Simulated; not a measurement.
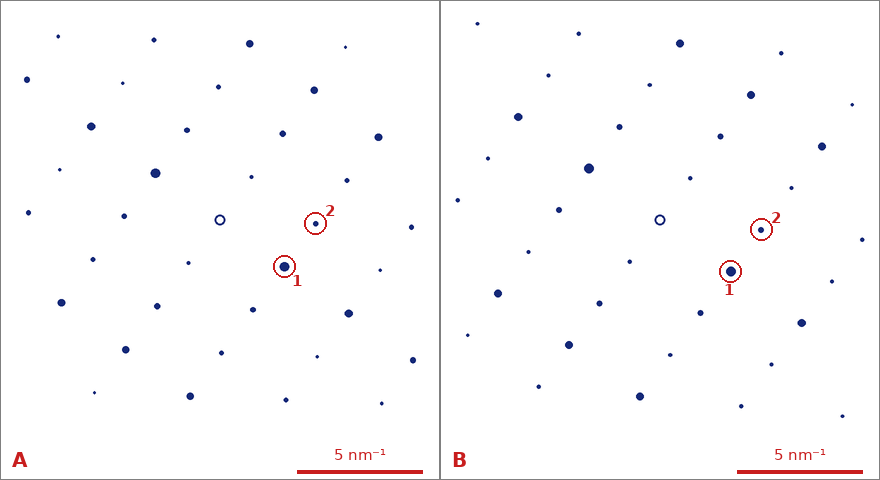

Kinematic electron diffraction patterns (120 kV, B = 0.5 Å², same scale) along [1-10] of the run's own cell, for the start and the end of one relaxation of Tl2B with DFT PBE, scalar-relativistic, plane waves, PAW. k mesh 10×10×10. The start is a generated model structure, and the relaxation ends in the nearest stationary point of its symmetry, not necessarily the ground state. Spot 1 is -1 -1 1 and spot 2 is -1 -1 0 in both.

Start structure:

```
Tl B
1.0
    -3.40192    3.40192    2.83176
     3.40192   -3.40192    2.83176
     3.40192    3.40192   -2.83176
Tl B
4 2
Direct
  0.66700 0.16700 0.83400
  0.16700 0.33300 0.50000
  0.33300 0.83300 0.16600
  0.83300 0.66700 0.50000
  0.25000 0.25000 0.00000
  0.75000 0.75000 0.00000
```

Q: Which pattern belongs to the start structure, and which to the relaxed one?

A: B is the start: its cell gives d(1) = 2.832 Å, d(2) = 2.440 Å and an angle of 30.5°. A is the relaxed structure, with d(1) = 3.118 Å (+10.1 %), d(2) = 2.589 Å (+6.1 %) and 33.9°.

Q: What did the relaxation do to the structure and the energy?

A: The volume changed by +2.8 % to 22.46 Å³ an atom; with the mean shift removed, the atoms moved by up to 0.11 Å relative to the cell; the space group stayed I4/mcm (No. 140); the free energy fell by 8.9 meV an atom. Relaxed cell: a = 5.597 Å, b = 5.597 Å, c = 5.597 Å, α = 108.08°, β = 108.08°, γ = 112.30°.

The PBE cell relaxation behind this (6 atoms in its input) took 4.2 min of wall time on one thread of Intel Xeon Platinum 8375C (Ice Lake), with a peak memory of 0.67 GiB. Command: `dft run input.yaml --threads 1 --pin off --max-ram 2560MiB --backend cpu --events-out ev --progress --plain --runs-dir out`. The host was shared, so the time is rough. The program was a development build.
